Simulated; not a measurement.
**Moving the knobs of a GW run on SnI2 (1T monolayer)**

Aim: change settings of a G0W0 run on SnI2 (1T monolayer) and see what moves.

Main program and level: unnamed code; G0W0 on PBE, plane waves, PAW.

## (1) Starting point

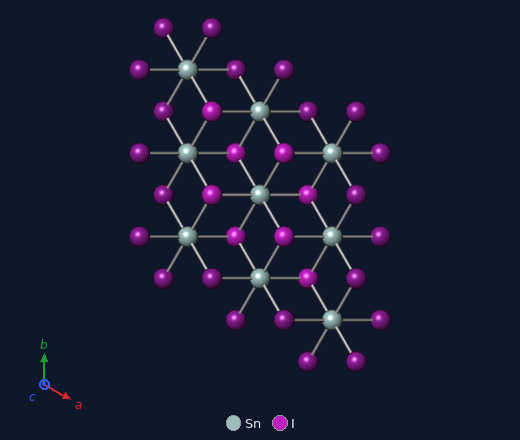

The cell as given, from above (tin teal, iodine pink). 2×2×1 cells are drawn. Some periodic images of atoms are drawn too.

The cell holds 3 atoms: 1 Sn and 2 I. Cell: a = 4.575 Å, b = 4.575 Å, c = 30.600 Å, α = 90.0°, β = 90.0°, γ = 120.0°. Vacuum lies along c.

The structure was relaxed with PBE. The runs that relaxed it are not among those shown. Spin-orbit coupling is left out unless a step names it. The default PAW set here is soft_2. Its files were made with PBE. The Coulomb interaction is cut off across the vacuum.

## (2) The base run: 6×6×1 mesh, 675 empty bands, screening to 66 eV

Now the one-shot GW correction: screening in the RPA, then the self-energy of the levels asked for.

Contents of input.yaml:

```yaml
crystal:
  lattice:
    - [4.575192308, 0.0, 0.0]
    - [-2.287596154, 3.962232766, 0.0]
    - [0.0, 0.0, 30.6]
  atoms:
    - { symbol: Sn, position: [0.0, 0.0, 0.5] }
    - { symbol: I, position: [0.3333333333, 0.6666666667, 0.5603230293] }
    - { symbol: I, position: [0.6666666667, 0.3333333333, 0.4396769707] }
  periodic: [true, true, false]
kpoints:
  mp_grid: { grid: [6, 6, 1] }
hamiltonian:
  xc: pbe
scf:
  occupations: { method: fixed }
gw:
  n_empty_bands: 675
  ecut_chi: 66.0
  qp_bands: [v2, c2]
  qp_kpoints: band_edges
  screening: { model: contour_deformation }
```

Started as:

```sh
> dft run input.yaml --threads 3 --pin off --max-ram 92160MiB --backend cuda --events-out ev --progress --plain --runs-dir out --devices 1 --max-vram 13GiB
```

Numbers of over 12 decimals in the logs are rounded to 6 here.

The program printed:

```text
GPUs: using 1 of 1 available (devices: 1).
Engine: dft, x86_64-unknown-linux-gnu
Pseudopotentials: kind: paw
Pseudopotential: Sn, paw, valence charge 14, recommended cutoff 420 eV (normal), Sn.paw
Pseudopotential: I, paw, valence charge 17, recommended cutoff 420 eV (normal), I.paw
Functional definition: PBE
  parameter kappa = 0.804
  parameter beta = 0.066725
  exchange = pbe_x(kappa = kappa, mu = beta*pi^2/3)
  correlation = pbe_c(beta = beta)
device memory: the entry about to start is reckoned to put 4.3 GiB on a device that reports 45.8 GiB free (of which the cap on the GPU budget leaves the run 13.0 GiB)
GPU FFT provider: cuFFT
GPU libraries: cuBLAS 13.8.2, cuFFT 12.4.0, cuSOLVER 12.3.4
Crystal: 3 atoms, lattice volume = 554.716 Å³
Basis set: ecut = 420 eV, 10873 PW (Γ)
Bands: 29, of which v1, the nominal top of the filled ones, is band 24 counted from 1 (23 counted from 0)
Symmetry: 12 space group operations
Space group: P-3m1 (ITA 164), of the structure as read, at distance tolerance 8.2e-5 Å
k-points: 7 of 36
Non-local potential: Sn, projectors of the file, l = 0: 2, l = 1: 2, l = 2: 2, l = 3: 2
Non-local potential: I, projectors of the file, l = 0: 2, l = 1: 2, l = 2: 2, l = 3: 2
PAW form: soft (Blöchl's): semilocal exchange-correlation on the pseudo side does not see the compensation charge
PAW one-centre angular grid: Sn, 590 points (default); XC on 64 Gauss nodes
PAW one-centre angular grid: I, 590 points (default); XC on 64 Gauss nodes
Initial density: superposition of atomic densities (neutral atoms: chi_scale 0, normalization atom), corrected by the library's trained network
Initial wavefunctions: pseudopotential atomic-orbital guess
GPU buffer pool allocated for 221184 grid points (all kernels)
GPU transforms: local potential and band sums: pruned to the plane-wave sphere, on 30×32×216
Functional: x = pbe(κ = 0.804, μ = 0.219515), c = pbe(β = 0.066725)
SCF iter   1: F=—  HF=-21051.623988 eV  |F-HF|=—  |Δ(HF+E_count)|=         —  Δρ=5.90e-4  dr2=7.67e-3  ethr=1.77e-3  ⟨swp⟩=6.1  Hψ=872  notcnv=0  defer=17
preconditioner: auto → Resta (q_TF=auto, 1.814 Å⁻¹)  ε∞=1.6  [insulator: Δε(μ)=2.051 eV  Ē_g=8.856 eV  n_scr=70 (ndim 8)  ℏωp=6.7 eV  f_vac=0.757  ε∞_Penn≈1.6  vacuum switching on, ρ_ref=5.7e-3 e/Å³]
SCF iter   2: F=—  HF=-21051.619779 eV  |F-HF|=—  |Δ(HF+E_count)|=   4.21e-3  Δρ=3.66e-4  dr2=1.02e-3  ethr=1.60e-5  ⟨swp⟩=4.3  Hψ=496  notcnv=0  defer=20
SCF iter   3: F=—  HF=-21051.619830 eV  |F-HF|=—  |Δ(HF+E_count)|=   5.16e-5  Δρ=1.69e-4  dr2=1.64e-4  ethr=2.12e-6  ⟨swp⟩=2.9  Hψ=319  notcnv=0  defer=20
SCF iter   4: F=—  HF=-21051.620097 eV  |F-HF|=—  |Δ(HF+E_count)|=   2.66e-4  Δρ=5.60e-5  dr2=2.52e-5  ethr=3.43e-7  ⟨swp⟩=3.3  Hψ=476  notcnv=0  defer=20
[...]
E_nonlocal   = -215.226176
  E_hartree    = 35646.408391
  E_xc         = -638.488422
  E_vxc        = -352.173914  (∫ρ·V_xc dr)
  E_paw        = -13763.143912  (= ΣΔE_a)
  E_vpaw       = -1179.092906  (= ΣTr[D̂ρ^β])
  E_aug_tail   = -0.000015  (compensation charges beyond the density's cutoff)
  E_ewald      = 28918.740098
  E_smearing   = -0.000000  (= −TS)
  E_closure    = -0.000000  (closes the sum)
  Σ components = -21051.620100   (vs F -21051.620100, Δ=0.00e0)
--- Band table (eV; the first three rows and the last of 7) ---
  k-point 0: bands = [... 20 lower, -7.1555, -6.9794, -6.9794, -6.3960, -3.9577, -3.0901, -3.0901, -0.5982, ... 1 higher]
  k-point 1: bands = [... 20 lower, -7.4837, -7.2934, -6.9290, -6.0361, -3.4742, -2.9083, -2.8471, -0.3415, ... 1 higher]
  k-point 2: bands = [... 20 lower, -7.8854, -7.2262, -7.0175, -6.3367, -3.2225, -2.5088, -2.2477, -0.5199, ... 1 higher]
  k-point 6: bands = [... 20 lower, -8.5319, -7.2834, -7.2834, -6.1168, -2.4819, -2.4819, -1.9944, 0.7858, ... 1 higher]
--- G₀W₀: contour deformation, 6 samples at zero and on the imaginary axis and 2 off it, 36 q-points, 675 empty bands' worth ---
  eigenvalues of the whole cell's RPA ε∞ on this k-mesh (on a slab, of 1 + 4πα/V) = 1.1764, 2.2744, 2.2744; static W/v taken at q = 0 is 0.619354
  band pass: the eigensolver left bands unlocked in 1 slot; of largest residual, k=0: 1 band unlocked, the lowest band 703 (counted from 1), max residual 5.26e-5 eV over all its bands; `*` marks the rows of those k-points, and any row can be off: every row's sums read bands of every k-point
  gw.qp_kpoints: band_edges: 7 of 7 stored k-points solved, in 1 pass; an edge of the gap read off the rows below is read off those points alone
    ik  band        ε_KS         Σx   Σc(E_QP)       V_xc       Z   E_QP_lin       E_QP  E_QP is
     0    23     -6.9794   -17.1636     1.9452   -14.3992  0.7291    -7.8210    -7.7986  root *
     0    24     -6.3960   -15.8794     1.0874   -14.0312  0.7504    -7.1724    -7.1568  root *
     0    25     -3.9577    -7.1254    -3.0528   -10.7299  0.7789    -3.3996    -3.4059  root *
     0    26     -3.0901    -8.1136    -3.1907   -11.9465  0.7627    -2.4382    -2.4480  root *
     1    23     -6.9290   -17.2199     1.9546   -14.4501  0.7286    -7.7664    -7.7442  root
     1    24     -6.0361   -16.6354     1.1016   -14.8158  0.7504    -6.7671    -6.7540  root
     1    25     -3.4742    -7.5644    -3.0887   -11.2451  0.7726    -2.8744    -2.8822  root
     1    26     -2.9083    -8.2472    -3.1640   -12.0601  0.7632    -2.2489    -2.2594  root
     2    23     -7.0175   -17.1173     1.9878   -14.3030  0.7269    -7.8675    -7.8441  root
     2    24     -6.3367   -16.0246     1.1783   -14.0801  0.7461    -7.1194    -7.1030  root
     2    25     -3.2225    -7.7874    -3.0794   -11.4773  0.7706    -2.6035    -2.6121  root
     2    26     -2.5088    -8.7092    -3.2887   -12.7009  0.7541    -1.7925    -1.8059  root
[...]
6    23     -7.2834   -16.7294     2.0963   -13.7692  0.7208    -8.1755    -8.1472  root
     6    24     -6.1168   -16.4595     1.1890   -14.5252  0.7475    -6.8770    -6.8620  root
     6    25     -2.4819    -8.3505    -3.2316   -12.2721  0.7589    -1.7792    -1.7920  root
     6    26     -2.4819    -8.3505    -3.2316   -12.2721  0.7589    -1.7792    -1.7920  root
[key lines of the parts left out:]
SCF converged after 7 iterations
Free energy (F): -21051.620100 eV
Fermi energy:    -6.032499 eV
```

The job ended after 62 s (1 × NVIDIA H100 80GB HBM3 (shared by 6 runs) with 3 threads of AMD EPYC 7R13 (Zen 3), shared host; peak memory 2.7 GiB).

Reading the cycles: dr2 is the Hartree energy of the density residual (eV), the measure of convergence; HF is the Harris–Foulkes estimate of the energy, which meets the free energy F at convergence.

This step gave:

| Property | Result |
| --- | --- |
| bands summed | 699 |
| plane waves in the screening matrix | 611 |
| q-points in the mesh | 36 |
| G0W0 gap on the mesh | 3.348 eV |
| k of the valence top | 0, 0.1667, 0 |
| k of the conduction bottom | 0, 0, 0 |
| starting gap on the mesh | 2.075 eV |
| Z at the valence top | 0.7504 |
| Z at the conduction bottom | 0.7789 |
| least direct G0W0 gap on the computed points | 3.751 eV |

The gap on the mesh goes from 2.07 eV to 3.35 eV, a correction of +1.27 eV. Between the two edge states, bare exchange in place of the xc potential would open the gap by 5.42 eV, and correlation takes back 4.15 eV.

## (3) Variant: frequency model

input.yaml: that of step 2 with these lines changed.

```diff
@@ -21,2 +21,2 @@
   qp_kpoints: band_edges
-  screening: { model: contour_deformation }
+  screening: { model: godby_needs }
```

The program printed:

```text
GPUs: using 1 of 1 available (devices: 1).
[...]
GPU FFT provider: cuFFT
GPU libraries: cuBLAS 13.8.2, cuFFT 12.4.0, cuSOLVER 12.3.4
Crystal: 3 atoms, lattice volume = 554.716 Å³
Basis set: ecut = 420 eV, 10873 PW (Γ)
Bands: 29, of which v1, the nominal top of the filled ones, is band 24 counted from 1 (23 counted from 0)
[... 1 set-up line as in the run before ...]
[...]
k-points: 7 of 36
[...]
GPU buffer pool allocated for 221184 grid points (all kernels)
[...]
SCF iter   1: F=—  HF=-21051.623988 eV  |F-HF|=—  |Δ(HF+E_count)|=         —  Δρ=5.90e-4  dr2=7.67e-3  ethr=1.77e-3  ⟨swp⟩=6.1  Hψ=872  notcnv=0  defer=17
[...]
SCF iter   7: F=-21051.620100 eV  HF=-21051.620100 eV  |F-HF|=3.34e-8  |Δ(HF+E_count)|=   1.13e-7  Δρ=1.17e-6  dr2=1.14e-8  ethr=2.08e-10  ⟨swp⟩=21.6  Hψ=1246  notcnv=0
SCF 1 converged in 7 iterations: F = -21051.620100 eV  dr2 = 1.14e-8
[...]
NSCF: frozen V_eff on 7 k-points
[...]
G₀W₀ screening: q 1/7
[... further progress lines ...]
SCF converged after 7 iterations
Free energy (F): -21051.620100 eV
[...]
Internal energy: -21051.620100 eV  (E = F + TS)
E sigma→0 (E₀):  -21051.620100 eV
Fermi energy:    -6.032499 eV
[...]
--- Band table (eV; the first three rows and the last of 7) ---
  k-point 0: bands = [... 20 lower, -7.1555, -6.9794, -6.9794, -6.3960, -3.9577, -3.0901, -3.0901, -0.5982, ... 1 higher]
  k-point 1: bands = [... 20 lower, -7.4837, -7.2934, -6.9290, -6.0361, -3.4742, -2.9083, -2.8471, -0.3415, ... 1 higher]
  k-point 2: bands = [... 20 lower, -7.8854, -7.2262, -7.0175, -6.3367, -3.2225, -2.5088, -2.2477, -0.5199, ... 1 higher]
  k-point 6: bands = [... 20 lower, -8.5319, -7.2834, -7.2834, -6.1168, -2.4819, -2.4819, -1.9944, 0.7858, ... 1 higher]
--- G₀W₀: ω_p = 25.3373 eV, 36 q-points, 675 empty bands' worth ---
[...]
GN-PPA: 8502952/16514233 pairs with Re ω̃² < 0 across q-mesh
[...]
0    23     -6.9794   -17.1636     1.8758   -14.3992  0.7823    -7.8786    -7.8680  root *
     0    24     -6.3960   -15.8794     1.0629   -14.0312  0.7920    -7.1876    -7.1813  root *
     0    25     -3.9577    -7.1254    -3.0521   -10.7299  0.8096    -3.4027    -3.4052  root *
     0    26     -3.0901    -8.1136    -3.1749   -11.9465  0.8012    -2.4286    -2.4321  root *
     1    23     -6.9290   -17.2199     1.8871   -14.4501  0.7828    -7.8238    -7.8117  root
     1    24     -6.0361   -16.6354     1.0908   -14.8158  0.7897    -6.7693    -6.7649  root
     1    25     -3.4742    -7.5644    -3.0765   -11.2451  0.8068    -2.8668    -2.8699  root
     1    26     -2.9083    -8.2472    -3.1297   -12.0601  0.8028    -2.2201    -2.2250  root
     2    23     -7.0175   -17.1173     1.9139   -14.3030  0.7805    -7.9292    -7.9179  root
     2    24     -6.3367   -16.0246     1.1416   -14.0801  0.7888    -7.1449    -7.1396  root
     2    25     -3.2225    -7.7874    -3.0547   -11.4773  0.8064    -2.5839    -2.5874  root
     2    26     -2.5088    -8.7092    -3.2417   -12.7009  0.7959    -1.7551    -1.7588  root
[...]
6    23     -7.2834   -16.7294     1.9976   -13.7692  0.7773    -8.2531    -8.2459  root
     6    24     -6.1168   -16.4595     1.1656   -14.5252  0.7886    -6.8909    -6.8855  root
     6    25     -2.4819    -8.3505    -3.1795   -12.2721  0.8028    -1.7334    -1.7398  root
     6    26     -2.4819    -8.3505    -3.1795   -12.2721  0.8028    -1.7334    -1.7398  root
```

Elapsed: 55 s, on 1 × NVIDIA H100 80GB HBM3 (shared by 6 runs) with 3 threads; peak memory 3.9 GiB; 99 s of CPU time.

The G0W0 gap on the mesh is 3.360 eV.

Against the base:

| setting | base | variant |
| --- | --- | --- |
| frequency model | contour deformation | plasmon pole |

| quantity | variant | base |
| --- | --- | --- |
| starting gap on the mesh | 2.075 | 2.075 |
| G0W0 gap on the mesh | 3.360 | 3.348 |
| least direct G0W0 gap on the computed points | 3.776 | 3.751 |
| Z at the valence top | 0.790 | 0.750 |
| Z at the conduction bottom | 0.810 | 0.779 |

## (4) What came out

```json
{
 "base": "3.35 eV, 62 s",
 "frequency model": "3.36 eV, 55 s"
}
```

In words: Frequency model: the gap moves by +0.01 eV. All runs here use a coarse mesh and modest cutoffs; they test settings and are not final values. The mesh in the plane is coarse for a sheet; gap and any exciton binding can still move on denser ones. The many-body steps are scalar-relativistic: spin-orbit coupling is not in them.

[Paths, hosts, dates, memory and timing lines, banners, echoed tables and standing remarks are left out of the program output.]

[Logs are printed without paths, hosts, clocks, repeated set-up lines and the standing remarks that a program may print on its own settings, such as how far it seeks lower states.]

[Runs of the session that timed out or met a known fault of the program may be left out.]

[Cells called generated may have been cut or substituted from an entry of the Crystallography Open Database or the Materials Project.]

[Hosts, paths, dates, database ids (printed as entryN), source tags and the programs' standing remarks are cut or masked in the printed files.]
